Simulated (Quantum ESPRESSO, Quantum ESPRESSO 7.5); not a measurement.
**1T-SnSSe, 1 layer: a series in biaxial strain**

What law, if any, do the results for 1T-SnSSe, 1 layer follow against biaxial strain?

Program: Quantum ESPRESSO 7.5. Level of theory: plane-wave DFT, PBE, GBRV ultrasoft pseudopotentials. Results are calculated unless marked as measured.

### Step 1. Starting point

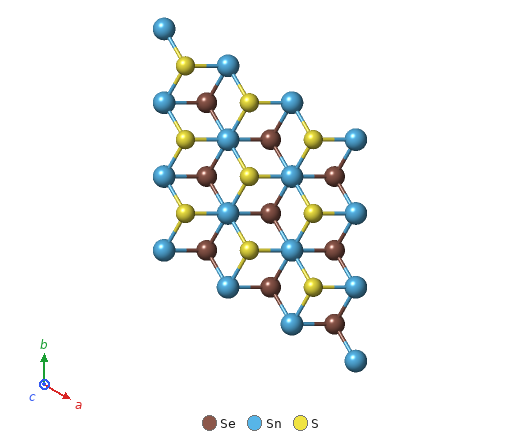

Start, viewed from above; selenium brown, tin blue, sulfur yellow. 3×3×1 cells are drawn. Some periodic images of atoms are drawn too.

The cell holds 3 atoms: 1 Se, 1 Sn and 1 S. Cell: a = 3.785 Å, b = 3.785 Å, c = 17.048 Å, α = 90.0°, β = 90.0°, γ = 120.0°. It derives from SnSSe. Vacuum lies along c.

Structure file:

```cif
data_structure
_symmetry_space_group_name_H-M 'P 1'
_symmetry_Int_Tables_number 1
_cell_length_a 3.7850
_cell_length_b 3.7850
_cell_length_c 17.0479
_cell_angle_alpha 90.000
_cell_angle_beta 90.000
_cell_angle_gamma 120.000
_cell_volume 211.51
loop_
_atom_site_label
_atom_site_type_symbol
_atom_site_fract_x
_atom_site_fract_y
_atom_site_fract_z
_atom_site_occupancy
Se1 Se 0.66667 0.33333 0.43994 1
Sn2 Sn 0.00000 0.00000 0.50760 1
S3 S 0.33333 0.66667 0.56006 1
```

Set-up: Cell and atoms are first relaxed; each strained cell is then held and the atoms relax in it. A periodic run with 15 Å of vacuum in the starting cell and a dipole correction gives the vacuum levels, and bands follow along a path. The bands are repeated with spin-orbit coupling and fully relativistic files.

Members -2, -1, 0, 1 and 2 took the same steps and show in the table alone.

This sheet is a model structure: its symmetry is held, and its stability is not tested here.

### Step 2. Variable-cell relaxation of the reference

What the set-up leaves free in this member is relaxed.

ref.relax.in

```
&control
  prefix = 'ref.relax'
  outdir = './out'
  pseudo_dir = './pseudo'
  nstep = 80
  forc_conv_thr = 0.0004
  calculation = 'vc-relax'
  etot_conv_thr = 1e-06
/
&system
  ibrav = 0
  nat = 3
  ntyp = 3
  ecutwfc = 50
  ecutrho = 250
  occupations = 'smearing'
  smearing = 'fd'
  degauss = 0.004
/
&electrons
  conv_thr = 1e-09
  mixing_beta = 0.4
  electron_maxstep = 120
  mixing_mode = 'plain'
/
&ions
/
&cell
  cell_dofree = '2Dxy'
  press_conv_thr = 0.3
/
ATOMIC_SPECIES
  Se  78.9710  se_pbe_v1.uspp.F.UPF
  Sn  118.7100  sn_pbe_v1.4.uspp.F.UPF
  S   32.0600  s_pbe_v1.4.uspp.F.UPF
CELL_PARAMETERS angstrom
  3.78500000000000 0.00000000000000 0.00000000000000
  -1.89250000000000 3.27790615332410 0.00000000000000
  0.00000000000000 0.00000000000000 17.04787102000359
ATOMIC_POSITIONS crystal
  Se  0.666666666700 0.333333333300 0.439937631579
  Sn  0.000000000000 0.000000000000 0.507596744418
  S   0.333333333300 0.666666666700 0.560062368421
K_POINTS automatic
  12 12 1 0 0 0
```

Run with:

```sh
$ OMP_NUM_THREADS=1 mpirun -n 4 pw.x -nk 4 -in ref.relax.in > ref.relax.out
```

Output:

```text
Program PWSCF v.7.5 starts
[citation notice left out]

     Parallel version (MPI & OpenMP), running on       4 processor cores
     Number of MPI processes:                 4
     Threads/MPI process:                     1

     MPI processes distributed on     1 nodes
[...]
Current dimensions of program PWSCF are:
     Max number of different atomic species (ntypx) = 10
     Max number of k-points (npk) =  40000
     Max angular momentum in pseudopotentials (lmaxx) =  4
     Message from routine setup:
     using ibrav=0 with symmetry is DISCOURAGED, use correct ibrav instead

     K-points division:     npool     =       4
     Subspace diagonalization in iterative solution of the eigenvalue problem:
     a serial algorithm will be used

     G-vector sticks info
     --------------------
     sticks:   dense  smooth     PW     G-vecs:    dense   smooth      PW
     Sum         871     703    199                95017    68083   10777

     Using Slab Decomposition

     bravais-lattice index     =            0
     lattice parameter (alat)  =       7.1526  a.u.
     unit-cell volume          =    1427.3456 (a.u.)^3
     number of atoms/cell      =            3
     number of atomic types    =            3
     number of electrons       =        26.00
     number of Kohn-Sham states=           17
     kinetic-energy cutoff     =      50.0000  Ry
     charge density cutoff     =     250.0000  Ry
     scf convergence threshold =      1.0E-09
     mixing beta               =       0.4000
     number of iterations used =            8  plain     mixing
     energy convergence thresh.=      1.0E-06
     force convergence thresh. =      4.0E-04
     press convergence thresh. =      3.0E-01
     Exchange-correlation=  SLA  PW   PBX  PBC
                           (   1   4   3   4   0   0   0)
     nstep                     =           80

     celldm(1)=   7.152613  celldm(2)=   0.000000  celldm(3)=   0.000000
     celldm(4)=   0.000000  celldm(5)=   0.000000  celldm(6)=   0.000000

     crystal axes: (cart. coord. in units of alat)
               a(1) = (   1.000000   0.000000   0.000000 )
               a(2) = (  -0.500000   0.866025   0.000000 )
               a(3) = (   0.000000   0.000000   4.504061 )

     reciprocal axes: (cart. coord. in units 2 pi/alat)
               b(1) = (  1.000000  0.577350 -0.000000 )
               b(2) = (  0.000000  1.154701  0.000000 )
               b(3) = (  0.000000 -0.000000  0.222022 )

     PseudoPot. # 1 for Se read from file:
     ./pseudo/se_pbe_v1.uspp.F.UPF
     Pseudo is Ultrasoft + core correction, Zval =  6.0
     Generated by new atomic code, or converted to UPF format
     Using radial grid of  877 points,  6 beta functions with:
                l(1) =   0
                l(2) =   0
                l(3) =   1
                l(4) =   1
                l(5) =   2
                l(6) =   2
     Q(r) pseudized with  8 coefficients,  rinner =    1.300   1.300   1.300
                                                       1.300   1.300

     PseudoPot. # 2 for Sn read from file:
     ./pseudo/sn_pbe_v1.4.uspp.F.UPF
     Pseudo is Ultrasoft + core correction, Zval = 14.0
     Generated by new atomic code, or converted to UPF format
     Using radial grid of  891 points,  6 beta functions with:
                l(1) =   0
                l(2) =   0
                l(3) =   1
                l(4) =   1
                l(5) =   2
                l(6) =   2
     Q(r) pseudized with  8 coefficients,  rinner =    1.350   1.350   1.350
                                                       1.350   1.350

     PseudoPot. # 3 for S  read from file:
     ./pseudo/s_pbe_v1.4.uspp.F.UPF
     Pseudo is Ultrasoft + core correction, Zval =  6.0
     Generated by new atomic code, or converted to UPF format
     Using radial grid of  907 points,  6 beta functions with:
                l(1) =   0
                l(2) =   0
                l(3) =   1
                l(4) =   1
                l(5) =   2
                l(6) =   2
     Q(r) pseudized with  8 coefficients,  rinner =    1.300   1.300   1.300
                                                       1.300   1.300

     atomic species   valence    mass     pseudopotential
     Se                6.00    78.97100     Se( 1.00)
     Sn               14.00   118.71000     Sn( 1.00)
     S                 6.00    32.06000     S ( 1.00)

      6 Sym. Ops. (no inversion) found

   Cartesian axes

     site n.     atom                  positions (alat units)
         1        Se     tau(   1) = (   0.5000000   0.2886751   1.9815059  )
         2        Sn     tau(   2) = (   0.0000000   0.0000000   2.2862467  )
         3        S      tau(   3) = (  -0.0000000   0.5773503   2.5225551  )

     number of k points=    19  Fermi-Dirac smearing, width (Ry)=  0.0040
                       cart. coord. in units 2pi/alat
        k(    1) = (   0.0000000   0.0000000   0.0000000), wk =   0.0138889
        k(    2) = (   0.0000000   0.0962250   0.0000000), wk =   0.0833333
        k(    3) = (   0.0000000   0.1924501   0.0000000), wk =   0.0833333
        k(    4) = (   0.0000000   0.2886751   0.0000000), wk =   0.0833333
        k(    5) = (   0.0000000   0.3849002   0.0000000), wk =   0.0833333
        k(    6) = (   0.0000000   0.4811252   0.0000000), wk =   0.0833333
        k(    7) = (   0.0000000  -0.5773503   0.0000000), wk =   0.0416667
        k(    8) = (   0.0833333   0.1443376   0.0000000), wk =   0.0833333
        k(    9) = (   0.0833333   0.2405626   0.0000000), wk =   0.1666667
        k(   10) = (   0.0833333   0.3367877   0.0000000), wk =   0.1666667
[...]
k(   19) = (   0.3333333   0.5773503   0.0000000), wk =   0.0277778

     Dense  grid:    95017 G-vectors     FFT dimensions: (  36,  36, 180)

     Smooth grid:    68083 G-vectors     FFT dimensions: (  36,  36, 150)

     Estimated max dynamical RAM per process >     162.42 MB

     Estimated total dynamical RAM >     580.09 MB

     Check: negative core charge=   -0.000001

     Initial potential from superposition of free atoms

     starting charge      24.9998, renormalised to      26.0000

     negative rho (up, down):  1.860E-04 0.000E+00
     Starting wfcs are   17 randomized atomic wfcs

     total cpu time spent up to now is        3.2 secs

     per-process dynamical memory:    81.9 Mb

     Self-consistent Calculation

     iteration #  1     ecut=    50.00 Ry     beta= 0.40
     Davidson diagonalization with overlap
     ethr =  1.00E-02,  avg # of iterations =  5.3

[...]
Total force =     0.115111     Total SCF correction =     0.000102

     Computing stress (Cartesian axis) and pressure

     negative rho (up, down):  3.175E-04 0.000E+00
          total   stress  (Ry/bohr**3)                   (kbar)     P=       21.89
   0.00010944  -0.00000000   0.00000000           16.10       -0.00        0.00
   0.00000000   0.00010944   0.00000000            0.00       16.10        0.00
  -0.00000000   0.00000000   0.00022746           -0.00        0.00       33.46

     Energy error            =      5.7E-02 Ry
     Gradient error          =      8.7E-02 Ry/Bohr
     Cell gradient error     =      1.6E+01 kbar

     number of scf cycles    =   3
     number of bfgs steps    =   2

     enthalpy           old  =    -226.9186304957 Ry
     enthalpy           new  =    -226.9754096724 Ry

     CASE: enthalpy          _new < enthalpy          _old

     new trust radius        =       0.2948314422 bohr
     new conv_thr            =       0.0000000010 Ry

     new unit-cell volume =   1566.79479 a.u.^3 (   232.17503 Ang^3 )
     density =      1.64313 g/cm^3

CELL_PARAMETERS (angstrom)
   3.965585955   0.000000000   0.000000000
  -1.982792977   3.434298178   0.000000000
   0.000000000   0.000000000  17.047871020

ATOMIC_POSITIONS (crystal)
Se               0.6666666667        0.3333333333        0.4191443079
Sn              -0.0000000000       -0.0000000000        0.5060270077
S                0.3333333333        0.6666666667        0.5824254288

[...]
NEW-OLD atomic charge density approx. for the potential
     New effective cutoffs (rho, wfc):  249.57   49.93

     negative rho (up, down):  4.342E-04 0.000E+00

     total cpu time spent up to now is      137.7 secs

     per-process dynamical memory:    87.6 Mb

[...]
!    total energy              =    -227.00500279 Ry
[...]
Total force =     0.035820     Total SCF correction =     0.000066
[...]
number of bfgs steps    =   3
[...]
new trust radius        =       0.0972421638 bohr
[...]
!    total energy              =    -227.00806844 Ry
[...]
Total force =     0.014388     Total SCF correction =     0.000051
[...]
number of bfgs steps    =   4
[...]
new trust radius        =       0.0699372280 bohr
[...]
!    total energy              =    -227.01017556 Ry
[...]
Total force =     0.002585     Total SCF correction =     0.000033
[...]
number of bfgs steps    =   5
[...]
new trust radius        =       0.0769309508 bohr
[...]
!    total energy              =    -227.01324428 Ry
[...]
Total force =     0.011119     Total SCF correction =     0.000013
[...]
number of bfgs steps    =   6
[...]
new trust radius        =       0.1153964262 bohr
[...]
!    total energy              =    -227.01687386 Ry
[...]
Total force =     0.019090     Total SCF correction =     0.000010
[...]
number of bfgs steps    =   7
[...]
new trust radius        =       0.1730946392 bohr
[...]
!    total energy              =    -227.02013555 Ry
[...]
Total force =     0.017133     Total SCF correction =     0.000038
[...]
number of bfgs steps    =   8
[...]
new trust radius        =       0.0345069988 bohr
[...]
!    total energy              =    -227.02085006 Ry
[...]
Total force =     0.005532     Total SCF correction =     0.000015
[...]
number of bfgs steps    =   9
[...]
new trust radius        =       0.0224481173 bohr
[...]
Self-consistent Calculation

     iteration #  1     ecut=    50.00 Ry     beta= 0.40
     Davidson diagonalization with overlap
     ethr =  1.00E-06,  avg # of iterations =  6.3

     Threshold (ethr) on eigenvalues was too large:
     Diagonalizing with lowered threshold

     Davidson diagonalization with overlap
     ethr =  7.83E-08,  avg # of iterations =  3.0

     negative rho (up, down):  2.279E-04 0.000E+00

     total cpu time spent up to now is      413.5 secs

     total energy              =    -227.02092897 Ry
     estimated scf accuracy    <       0.00001989 Ry

[...]
iteration #  8     ecut=    50.00 Ry     beta= 0.40
[...]
negative rho (up, down):  2.283E-04 0.000E+00

[...]
End of self-consistent calculation

          k = 0.0000 0.0000 0.0000 (  8437 PWs)   bands (ev):

   -22.9031 -22.9031 -22.8678 -22.8520 -22.8520 -15.2862 -13.8076  -7.1868
    -2.9013  -2.6400  -2.6400  -1.7119  -1.7119  -0.0388   1.5857   3.0886
     3.0886

          k =-0.0000 0.0968 0.0000 (  8452 PWs)   bands (ev):

   -22.9061 -22.9002 -22.8657 -22.8541 -22.8520 -15.2163 -13.7580  -7.2036
    -3.1293  -2.8650  -2.7896  -2.1585  -1.7244   0.2967   2.0099   2.9280
     3.2505

          k =-0.0000 0.1936 0.0000 (  8474 PWs)   bands (ev):

   -22.9150 -22.8923 -22.8620 -22.8570 -22.8513 -15.0112 -13.6209  -7.2965
    -4.0693  -3.1352  -2.9960  -2.7409  -1.7899   0.5677   2.3239   3.3551
     3.6315

          k =-0.0000 0.2905 0.0000 (  8508 PWs)   bands (ev):

   -22.9285 -22.8836 -22.8681 -22.8485 -22.8480 -14.6872 -13.4329  -7.5746
    -4.9453  -3.6614  -3.5218  -2.6389  -1.9064   0.2335   2.5256   3.8990
     3.9968

          k =-0.0000 0.3873 0.0000 (  8544 PWs)   bands (ev):

   -22.9432 -22.8787 -22.8744 -22.8410 -22.8387 -14.2819 -13.2607  -8.0593
    -5.5995  -4.0191  -3.8498  -2.5449  -2.0303  -0.2808   2.6008   3.8769
     4.1868

          k =-0.0000 0.4841 0.0000 (  8536 PWs)   bands (ev):

   -22.9540 -22.8786 -22.8772 -22.8336 -22.8312 -13.8755 -13.1894  -8.5294
    -6.0350  -4.0817  -4.0647  -2.5172  -2.1208  -0.6630   2.5432   3.8117
     4.2357

[...]
the Fermi energy is    -1.2307 ev

!    total energy              =    -227.02093078 Ry
     estimated scf accuracy    <          3.6E-11 Ry
     smearing contrib. (-TS)   =      -0.00000137 Ry
     internal energy E=F+TS    =    -227.02092941 Ry

     The total energy is F=E-TS. E is the sum of the following terms:
     one-electron contribution =    -662.28796036 Ry
     hartree contribution      =     338.22291612 Ry
     xc contribution           =     -81.17459166 Ry
     ewald contribution        =     178.21870648 Ry

     convergence has been achieved in   8 iterations

     negative rho (up, down):  2.283E-04 0.000E+00

     Forces acting on atoms (cartesian axes, Ry/au):

     atom    1 type  1   force =     0.00000000    0.00000000    0.00024086
     atom    2 type  2   force =     0.00000000   -0.00000000   -0.00058903
     atom    3 type  3   force =     0.00000000   -0.00000000    0.00034817

     Total force =     0.000725     Total SCF correction =     0.000009

     Computing stress (Cartesian axis) and pressure

     negative rho (up, down):  2.283E-04 0.000E+00
          total   stress  (Ry/bohr**3)                   (kbar)     P=       -0.99
   0.00000015   0.00000000   0.00000000            0.02        0.00        0.00
  -0.00000000   0.00000015  -0.00000000           -0.00        0.02       -0.00
   0.00000000   0.00000000  -0.00002054            0.00        0.00       -3.02

     Energy error            =      8.1E-05 Ry
     Gradient error          =      5.9E-04 Ry/Bohr
     Cell gradient error     =      2.3E-02 kbar

     number of scf cycles    =  11
     number of bfgs steps    =  10

     enthalpy           old  =    -227.0208500550 Ry
     enthalpy           new  =    -227.0209307782 Ry

     CAS
```

Wall time 8.9 min (4 MPI ranks of Arm Neoverse N1, shared host); peak memory 0.72 GiB; 35 min of CPU time.

The steps of the relaxation:

```tsv
step	energy less that of the first step (eV)	largest force (eV/Å)	volume (Å³)
1	0.0000	5.2510	211.51
2	-1.3294	3.6086	219.56
3	-2.1019	2.2440	226.16
4	-2.5046	0.7017	232.18
5	-2.5463	0.2698	232.45
6	-2.5750	0.0503	230.82
7	-2.6167	0.2315	226.68
8	-2.6661	0.3881	220.04
9	-2.7105	0.3359	210.27
10	-2.7202	0.1033	208.50
11	-2.7213	0.0151	208.92
12	-2.7213	0.0073	208.94
13	-2.7163	0.0072	208.94
```

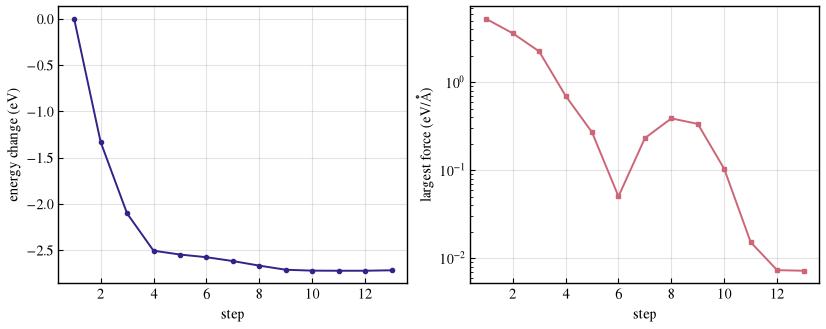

Energy and largest force along the relaxation.

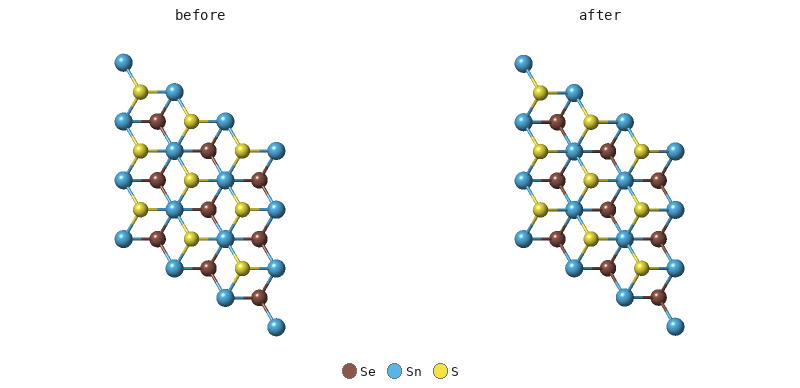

Before and after, at one scale.

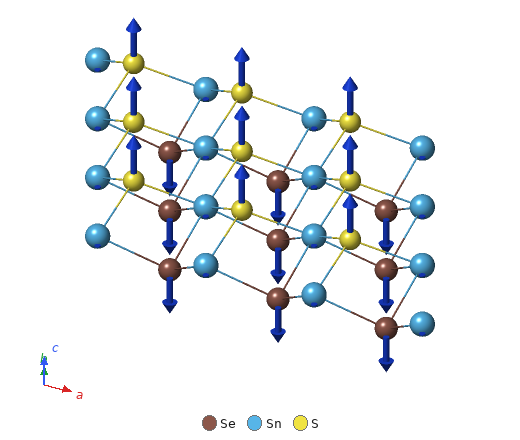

Displacements in the relaxation, exaggerated, measured against the changing cell; the longest in the cell stands for 0.54 Å. 3×3×1 cells are drawn. Some periodic images of atoms are drawn too.

```tsv
cell as run	before	after	change
a (Å)	3.785	3.762	-0.6 %
b (Å)	3.785	3.762	-0.6 %
```

The atoms that moved most (Å, along periodic axes as changes of fractional coordinates times the final cell, across vacuum about the mean position):

```tsv
atom	dx	dy	dz	length
S3	0.000	0.000	0.538	0.538
Se1	0.000	0.000	-0.504	0.504
Sn2	0.000	0.000	-0.034	0.034
```

Final coordinates:

```cif
data_structure
_symmetry_space_group_name_H-M 'P 1'
_symmetry_Int_Tables_number 1
_cell_length_a 3.7619
_cell_length_b 3.7619
_cell_length_c 17.0479
_cell_angle_alpha 90.000
_cell_angle_beta 90.000
_cell_angle_gamma 120.000
_cell_volume 208.94
loop_
_atom_site_label
_atom_site_type_symbol
_atom_site_fract_x
_atom_site_fract_y
_atom_site_fract_z
_atom_site_occupancy
Se1 Se 0.66667 0.33333 0.41038 1
Sn2 Sn 0.00000 0.00000 0.50562 1
S3 S 0.33333 0.66667 0.59160 1
```

 The last row is no step: it is a fresh SCF in the final cell with a new plane-wave basis, +5 meV from the row before.

This step gave:

```
free energy  : -3088.7722 eV
Fermi energy : -1.232 eV
```

(Part 1 of 9 ends here.)

[Logs are printed without paths, hosts, clocks, repeated set-up lines and the standing remarks that a program may print on its own settings, such as how far it seeks lower states.]

[Hosts, paths, dates, database ids (printed as entryN), source tags and the programs' standing remarks are cut or masked in the printed files.]

[Maps of the electrostatic potential energy from the unnamed code leave out the sawtooth potential of an applied field or a dipole correction, so their vacuum need not be flat; planar profiles and work functions include it.]
